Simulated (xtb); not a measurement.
# C3H10AlNO (SMILES C[NH+]1CO[CH2][AlH2-]1): GFN-FF

Aim: the energy change on altering one bond length of C3H10AlNO at GFN-FF, from 2 runs. 

The results are computed with xtb 6.7.1.

18 further runs of the same task are left out: 18 set aside as unsound or not needed.

## Step 1: Starting point

C3H10AlNO has 16 atoms, charge 0, and is taken as a singlet. SMILES: `C[NH+]1CO[CH2][AlH2-]1`. Geometry: a GFN2-xTB relaxation, a rough one for these elements and not checked as a minimum. This is one conformer, not always the lowest.

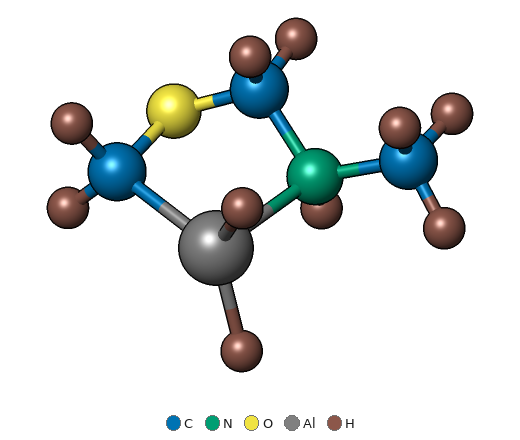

Viewed from a chosen angle; carbon blue, nitrogen teal, oxygen yellow, aluminium grey, hydrogen brown.

## Step 2: Energy and gradient at GFN-FF

.CHRG reads:

```
0
```

.UHF reads:

```
0
```

input.xyz reads:

```xyz
16

C      0.841870     0.174740     1.809120
N      0.094470    -0.354870     0.679630
C      0.907930    -0.547820    -0.533900
O      0.133640    -1.086890    -1.527230
C     -0.949070    -0.177670    -1.902230
Al    -1.357080     0.826940    -0.175180
H      1.234130     1.154330     1.536960
H      0.166340     0.299990     2.654130
H      1.672020    -0.477170     2.097570
H     -0.297200    -1.265340     0.922770
H      1.749060    -1.232720    -0.354010
H      1.297130     0.448390    -0.813800
H     -1.706400    -0.837020    -2.348740
H     -0.565840     0.432060    -2.744740
H     -2.554650     0.421390     0.726000
H     -0.666340     2.221650    -0.026360
```

Run with:

```
$ xtb input.xyz --gff --grad --parallel 1 > xtb.out
```

Log:

```text
* xtb version 6.7.1
   ID    Z sym.   atoms
    1    6 C      1, 3, 5
    2    7 N      2
    3    8 O      4
    4   13 Al     6
    5    1 H      7-16

           -------------------------------------------------
          |                Calculation Setup                |
           -------------------------------------------------

          program call               : xtb input.xyz --gff --grad --parallel 1
          coordinate file            : input.xyz
          omp threads                :                     1

          charge from .CHRG file: 0

          ==================== Thresholds ====================
          CN  :   150.00000
          rep :   500.00000
          disp:  2500.00000
          HB1 :   250.00000
          HB2 :   450.00000

          Pauling EN used:
          Z : 1  EN :  2.20
          Z : 6  EN :  2.55
          Z : 7  EN :  3.04
          Z : 8  EN :  3.44
          Z :13  EN :  1.61
          electric field strengths (au): 0.000

           -------------------------------------------------
          |           Force Field Initialization            |
           -------------------------------------------------

          distances ...
          ----------------------------------------
          generating topology and atomic info file ...
          pair mat ...
          computing topology distances matrix with Floyd-Warshall algo ...
          making topology EEQ charges ...
          #fragments for EEQ constrain: 1
          ----------------------------------------
          generating topology and atomic info file ...
          pair mat ...
          computing topology distances matrix with Floyd-Warshall algo ...
          making topology EEQ charges ...
          #fragments for EEQ constrain: 1
          rings ...
          # BATM   150
          # H in HB   3

  atom   neighbors  erfCN metchar sp-hybrid imet pi  qest     coordinates
    1  C       4    3.50   0.00         3    0    0  -0.035    1.590904    0.330211    3.418741
    2  N       4    3.47   0.00         3    0    0  -0.140    0.178522   -0.670607    1.284315
    3  C       4    3.65   0.00         3    0    0   0.082    1.715739   -1.035230   -1.008925
    4  O       2    1.93   0.00         3    0    0  -0.356    0.252543   -2.053924   -2.886046
    5  C       4    3.49   0.00         3    0    0   0.038   -1.793482   -0.335748   -3.594694
    6  Al      4    3.60   0.25         3    1    0   0.121   -2.564510    1.562690   -0.331042
    7  H       1    0.97   0.00         0    0    0   0.033    2.332168    2.181368    2.904433
    8  H       1    0.97   0.00         0    0    0   0.033    0.314337    0.566899    5.015579
    9  H       1    0.97   0.00         0    0    0   0.033    3.159660   -0.901721    3.963833
   10  H       1    0.98   0.00         0    0    0   0.068   -0.561627   -2.391146    1.743783
   11  H       1    0.97   0.01         0    0    0   0.032    3.305244   -2.329503   -0.668982
   12  H       1    0.97   0.01         0    0    0   0.032    2.451220    0.847334   -1.537859
   13  H       1    0.97   0.01         0    0    0   0.033   -3.224629   -1.581739   -4.438475
   14  H       1    0.97   0.01         0    0    0   0.033   -1.069283    0.816475   -5.186807
   15  H       1    0.96   0.01         0    0    0  -0.002   -4.827589    0.796312    1.371941
   16  H       1    0.96   0.01         0    0    0  -0.002   -1.259200    4.198310   -0.049813

          #atoms :   16
          #bonds :   16
          #angl  :   31
          #tors  :   46
          #nmol  :   1
          #optfrag :   1
           -------------------------------------------------
          |                   G F N - F F                   |
          |          A general generic force-field          |
          |                  Version 1.0.3                  |
           -------------------------------------------------
          Number of HB bonds (bound hydrogen)     12
          Number of HB bonds (unbound hydrogen)   6
          Number of XB bonds                      0

 E+G (total)                   0 d,  0 h,  0 min,  0.000 sec
 distance/D3 list               ...        0 min,  0.000 sec (  0.666%)
 non bonded repulsion           ...        0 min,  0.000 sec ( 13.373%)
 dCN                            ...        0 min,  0.000 sec (  4.925%)
 EEQ energy and q               ...        0 min,  0.000 sec (  7.604%)
 D3                             ...        0 min,  0.000 sec ( 12.180%)
 EEQ gradient                   ...        0 min,  0.000 sec (  3.570%)
 bonds                          ...        0 min,  0.000 sec ( 14.409%)
 bend and torsion               ...        0 min,  0.000 sec ( 15.135%)
 bonded ATM                     ...        0 min,  0.000 sec ( 13.510%)
 HB/XB (incl list setup)        ...        0 min,  0.000 sec ( 10.454%)

         :::::::::::::::::::::::::::::::::::::::::::::::::::::
         ::                     SUMMARY                     ::
         :::::::::::::::::::::::::::::::::::::::::::::::::::::
         :: total energy              -2.065108956269 Eh    ::
         :: gradient norm              0.071664076223 Eh/a0 ::
         ::.................................................::
         :: bond energy               -2.114325170875 Eh    ::
         :: angle energy               0.007081308989 Eh    ::
         :: torsion energy             0.000491975667 Eh    ::
         :: repulsion energy           0.106149232037 Eh    ::
         :: electrostat energy        -0.056787963564 Eh    ::
         :: dispersion energy         -0.008334353188 Eh    ::
         :: HB energy                  0.000000000000 Eh    ::
         :: XB energy                  0.000000000000 Eh    ::
         :: bonded atm energy          0.000616014666 Eh    ::
         :: external energy            0.000000000000 Eh    ::
         :: add. restraining           0.000000000000 Eh    ::
         :: total charge               0.000000000000 e     ::
         :::::::::::::::::::::::::::::::::::::::::::::::::::::

           -------------------------------------------------
          |                Property Printout                |
           -------------------------------------------------

molecular dipole:
                 x           y           z       tot (Debye)
 q only:       -0.231       0.635       0.494       2.128

           -------------------------------------------------
          | TOTAL ENERGY               -2.065108956269 Eh   |
          | GRADIENT NORM               0.071664076223 Eh/α |
           -------------------------------------------------
########################################################################
[WARNING] Runtime exception occurred
-1- gfnff_setup: Could not read topology file.
########################################################################

------------------------------------------------------------------------
------------------------------------------------------------------------
 total:
 * wall-time:     0 d,  0 h,  0 min,  0.003 sec
 *  cpu-time:     0 d,  0 h,  0 min,  0.003 sec
 * ratio c/w:     1.000 speedup
 SCF:
 * wall-time:     0 d,  0 h,  0 min,  0.000 sec
 *  cpu-time:     0 d,  0 h,  0 min,  0.000 sec
 * ratio c/w:     0.999 speedup
```

Standard error:

```text
normal termination of xtb
```

Wall time 0.026 s (1 thread of Intel Xeon Platinum 8259CL at 2.50GHz (Skylake/Cascade Lake), shared host).

## Step 3: The distorted shape, same level

.CHRG is that of step 2.

.UHF is that of step 2.

mol.coord reads:

```
$coord
      1.812957890539      0.846395103137      3.280895254422  c
      0.400576584994     -0.154422749726      1.146468493919  n
      1.937793198332     -0.519045405473     -1.146770850099  c
      0.474597157295     -1.537740067475     -3.023892501473  o
     -1.571428215098      0.180436719558     -3.732539798208  c
     -2.342455371207      2.078874481618     -0.468888294673  al
      2.554221860185      2.697551917559      2.766587392344  h
      0.536391201571      1.083083300246      4.877732726992  h
      3.381714032897     -0.385536254768      3.825986755070  h
     -0.561626604239     -2.391146054534      1.743782576021  h
      3.527298533538     -1.813318828229     -0.806828017540  h
      2.673274606036      1.363518657141     -1.675705192381  h
     -3.002574501061     -1.065554200714     -4.576321410114  h
     -0.847228472358      1.332659429526     -5.324652955466  h
     -4.605534686275      1.312496051776      1.234095094317  h
     -1.037145947883      4.714494404895     -0.187659252806  h
$end
```

Run with:

```
$ xtb --gfnff --grad -- mol.coord > mol.out
```

Log:

```text
* xtb version 6.7.1
   ID    Z sym.   atoms
    1    6 c      1, 3, 5
    2    7 n      2
    3    8 o      4
    4   13 al     6
    5    1 h      7-16

           -------------------------------------------------
          |                Calculation Setup                |
           -------------------------------------------------

          program call               : xtb --gfnff --grad -- mol.coord
          coordinate file            : mol.coord
          omp threads                :                     1

          charge from .CHRG file: 0

          ==================== Thresholds ====================
          CN  :   150.00000
          rep :   500.00000
          disp:  2500.00000
          HB1 :   250.00000
          HB2 :   450.00000

          Pauling EN used:
          Z : 1  EN :  2.20
          Z : 6  EN :  2.55
          Z : 7  EN :  3.04
          Z : 8  EN :  3.44
          Z :13  EN :  1.61
          electric field strengths (au): 0.000

           -------------------------------------------------
          |           Force Field Initialization            |
           -------------------------------------------------

          distances ...
          ----------------------------------------
          generating topology and atomic info file ...
          pair mat ...
          computing topology distances matrix with Floyd-Warshall algo ...
          making topology EEQ charges ...
          #fragments for EEQ constrain: 1
          ----------------------------------------
          generating topology and atomic info file ...
          pair mat ...
          computing topology distances matrix with Floyd-Warshall algo ...
          making topology EEQ charges ...
          #fragments for EEQ constrain: 1
          rings ...
          # BATM   150
          # H in HB   3

  atom   neighbors  erfCN metchar sp-hybrid imet pi  qest     coordinates
    1  c       4    3.50   0.00         3    0    0  -0.035    1.812958    0.846395    3.280895
    2  n       4    3.23   0.00         3    0    0  -0.140    0.400577   -0.154423    1.146468
    3  c       4    3.65   0.00         3    0    0   0.082    1.937793   -0.519045   -1.146771
    4  o       2    1.93   0.00         3    0    0  -0.356    0.474597   -1.537740   -3.023893
    5  c       4    3.49   0.00         3    0    0   0.038   -1.571428    0.180437   -3.732540
    6  al      4    3.60   0.25         3    1    0   0.121   -2.342455    2.078874   -0.468888
    7  h       1    0.97   0.00         0    0    0   0.033    2.554222    2.697552    2.766587
    8  h       1    0.97   0.00         0    0    0   0.033    0.536391    1.083083    4.877733
    9  h       1    0.97   0.00         0    0    0   0.033    3.381714   -0.385536    3.825987
   10  h       1    0.63   0.12         0    0    0   0.068   -0.561627   -2.391146    1.743783
   11  h       1    0.97   0.01         0    0    0   0.032    3.527299   -1.813319   -0.806828
   12  h       1    0.97   0.01         0    0    0   0.032    2.673275    1.363519   -1.675705
   13  h       1    0.97   0.01         0    0    0   0.033   -3.002575   -1.065554   -4.576321
   14  h       1    0.97   0.01         0    0    0   0.033   -0.847228    1.332659   -5.324653
   15  h       1    0.96   0.01         0    0    0  -0.002   -4.605535    1.312496    1.234095
   16  h       1    0.96   0.01         0    0    0  -0.002   -1.037146    4.714494   -0.187659

          #atoms :   16
          #bonds :   16
          #angl  :   31
          #tors  :   46
          #nmol  :   1
          #optfrag :   1
           -------------------------------------------------
          |                   G F N - F F                   |
          |          A general generic force-field          |
          |                  Version 1.0.3                  |
           -------------------------------------------------
          Number of HB bonds (bound hydrogen)     12
          Number of HB bonds (unbound hydrogen)   6
          Number of XB bonds                      0

 E+G (total)                   0 d,  0 h,  0 min,  0.000 sec
 distance/D3 list               ...        0 min,  0.000 sec (  0.786%)
 non bonded repulsion           ...        0 min,  0.000 sec ( 12.445%)
 dCN                            ...        0 min,  0.000 sec (  5.384%)
 EEQ energy and q               ...        0 min,  0.000 sec (  7.540%)
 D3                             ...        0 min,  0.000 sec ( 12.366%)
 EEQ gradient                   ...        0 min,  0.000 sec (  3.583%)
 bonds                          ...        0 min,  0.000 sec (  9.596%)
 bend and torsion               ...        0 min,  0.000 sec ( 19.128%)
 bonded ATM                     ...        0 min,  0.000 sec ( 13.047%)
 HB/XB (incl list setup)        ...        0 min,  0.000 sec ( 11.910%)

         :::::::::::::::::::::::::::::::::::::::::::::::::::::
         ::                     SUMMARY                     ::
         :::::::::::::::::::::::::::::::::::::::::::::::::::::
         :: total energy              -2.022652590964 Eh    ::
         :: gradient norm              0.209128531841 Eh/a0 ::
         ::.................................................::
         :: bond energy               -2.059309786667 Eh    ::
         :: angle energy               0.006734106464 Eh    ::
         :: torsion energy             0.000470031537 Eh    ::
         :: repulsion energy           0.093619751409 Eh    ::
         :: electrostat energy        -0.056528063326 Eh    ::
         :: dispersion energy         -0.008383929336 Eh    ::
         :: HB energy                  0.000000000000 Eh    ::
         :: XB energy                  0.000000000000 Eh    ::
         :: bonded atm energy          0.000745298954 Eh    ::
         :: external energy            0.000000000000 Eh    ::
         :: add. restraining           0.000000000000 Eh    ::
         :: total charge              -0.000000000000 e     ::
         :::::::::::::::::::::::::::::::::::::::::::::::::::::

           -------------------------------------------------
          |                Property Printout                |
           -------------------------------------------------

molecular dipole:
                 x           y           z       tot (Debye)
 q only:       -0.227       0.653       0.483       2.143

           -------------------------------------------------
          | TOTAL ENERGY               -2.022652590964 Eh   |
          | GRADIENT NORM               0.209128531841 Eh/α |
           -------------------------------------------------
########################################################################
[WARNING] Runtime exception occurred
-1- gfnff_setup: Could not read topology file.
########################################################################

------------------------------------------------------------------------
------------------------------------------------------------------------
 total:
 * wall-time:     0 d,  0 h,  0 min,  0.003 sec
 *  cpu-time:     0 d,  0 h,  0 min,  0.003 sec
 * ratio c/w:     1.000 speedup
 SCF:
 * wall-time:     0 d,  0 h,  0 min,  0.000 sec
 *  cpu-time:     0 d,  0 h,  0 min,  0.000 sec
 * ratio c/w:     0.995 speedup
```

Standard error:

```text
normal termination of xtb
```

It took 0.026 s on 1 thread of Intel Xeon Platinum 8259CL at 2.50GHz (Skylake/Cascade Lake), shared host.

## Step 4: What came out

Level: GFN-FF.

| quantity | value |
| --- | --- |
| first shape: steric energy (arbitrary zero) | -2.06511 Eh |
| first shape: dipole moment (from atomic charges) | 2.13 D |
| first shape: dispersion energy | -21.88 kJ/mol |
| first shape: largest force on an atom | 1.829 eV/Å |
| distorted shape: steric energy (arbitrary zero) | -2.02265 Eh |
| distorted shape: dipole moment (from atomic charges) | 2.14 D |
| distorted shape: dispersion energy | -22.01 kJ/mol |
| distorted shape: largest force on an atom | 7.421 eV/Å |
| energy change with the N2–H10 bond stretched from 1.021 to 1.327 Å | 1.155 eV |

What this shows: With the N2–H10 bond stretched from 1.021 to 1.327 Å the energy rises by 1.16 eV (111 kJ/mol). The first shape isn't relaxed at this level, so the change isn't measured from a minimum. The largest force (first shape) is 1.83 eV/Å: the shape isn't a stationary point for this species at this level.
